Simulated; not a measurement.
Input file:

```
crystal:
  periodic: [false, false, false]
  atoms:
    - {symbol: Ta, position_ang: [-0.112864, 0.040900, 0.838245]}
    - {symbol: S, position_ang: [-0.405225, 0.148038, 2.988106]}
    - {symbol: N, position_ang: [1.875937, -0.082886, 0.445524]}
    - {symbol: C, position_ang: [2.362028, -0.075242, -0.927097]}
    - {symbol: C, position_ang: [2.948037, -0.184184, 1.429481]}
    - {symbol: H, position_ang: [3.072840, 0.766738, -1.087909]}
    - {symbol: H, position_ang: [1.536683, 0.038397, -1.658705]}
    - {symbol: H, position_ang: [2.905682, -1.018596, -1.161444]}
    - {symbol: H, position_ang: [2.544075, -0.191163, 2.456450]}
    - {symbol: H, position_ang: [3.537769, -1.114480, 1.261606]}
    - {symbol: H, position_ang: [3.652926, 0.671593, 1.319441]}
    - {symbol: N, position_ang: [-0.885062, 1.712826, -0.018534]}
    - {symbol: C, position_ang: [-0.906365, 1.859828, -1.467112]}
    - {symbol: C, position_ang: [-1.456602, 2.858982, 0.679525]}
    - {symbol: H, position_ang: [-1.947332, 2.013834, -1.831421]}
    - {symbol: H, position_ang: [-0.500305, 0.965044, -1.980799]}
    - {symbol: H, position_ang: [-0.308430, 2.743752, -1.785771]}
    - {symbol: H, position_ang: [-1.419640, 2.715742, 1.773166]}
    - {symbol: H, position_ang: [-0.901903, 3.787758, 0.412781]}
    - {symbol: H, position_ang: [-2.514852, 3.011285, 0.365993]}
    - {symbol: N, position_ang: [-1.064569, -1.603981, 0.121806]}
    - {symbol: C, position_ang: [-1.900330, -2.522823, 0.886829]}
    - {symbol: C, position_ang: [-0.954445, -1.970295, -1.283348]}
    - {symbol: H, position_ang: [-2.925560, -2.563034, 0.452339]}
    - {symbol: H, position_ang: [-1.966096, -2.212285, 1.943832]}
    - {symbol: H, position_ang: [-1.484355, -3.555112, 0.834087]}
    - {symbol: H, position_ang: [-0.288337, -1.281025, -1.840739]}
    - {symbol: H, position_ang: [-0.540383, -2.998490, -1.390405]}
    - {symbol: H, position_ang: [-1.953312, -1.961131, -1.775927]}
basis:
  gaussian: {orbitals: def2-TZVP, fitting: {mean_field: def2-universal-jkfit}, initial_orbitals: start.molden}
total_charge: 1
magnetization: {spin_polarized: true, initial_magnetization: 1}
hamiltonian: {xc: pbe0, dispersion: d4}
scf: {omitted_lower_state_checks: [starts]}
output: {orbitals: {seedname: orbitals}}
```

Launched as:

```sh
dft run in.yaml --threads 2 --pin off --events-out ev --progress --plain --max-ram 32768MiB --backend cuda --devices 0, --max-vram 18GiB
```

Geometry: PBE-D4/def2-SVP; ⟨S²⟩ = 0.81, above the pure value of 0.75; core potentials replace the inner electrons of Ta.

The calculation used an electronic-structure code, UKS PBE0-D4/def2-TZVP.

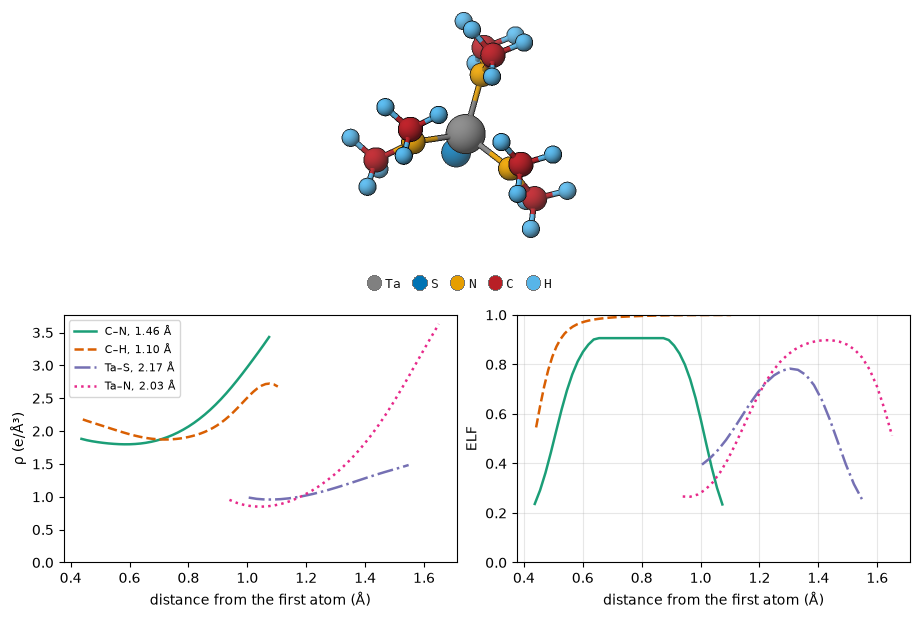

C$_{6}$H$_{18}$N$_{3}$STa (charge +1, doublet). Electron density and electron localisation function along straight lines between neighbouring atoms. The curves leave out the atomic cores. The structure is drawn too.

Question: Compare the contacts.

Answer: C–N (1.46 Å): ρ at the midpoint is about 1.9 e/Å³; the ELF peaks at about 0.90 between the atoms, as expected for a covalent bond.
C–H (1.10 Å): the density is about 2 e/Å³ at the midpoint; the ELF climbs to about 1 towards the hydrogen, as it does in any bond to H (an ordinary covalent bond to hydrogen).
Ta–S (2.17 Å): ρ at the midpoint is about 0.96 e/Å³; the ELF peaks at about 0.80 in the valence shell of S, 0.9 Å from its nucleus, and is about 0.50 at the midpoint.
Ta–N (2.03 Å): ρ at the midpoint is about 0.86 e/Å³; the ELF peaks at about 0.90 in the valence shell of N, 0.6 Å from its nucleus, and is about 0.30 at the midpoint.

Timing: the PBE0-D4/def2-TZVP single point behind this (29 atoms in its input) took 6.5 s on one NVIDIA H100 GPU, with 2 threads of AMD EPYC 7R13. The host and GPU were shared with other jobs. The program was a development build.
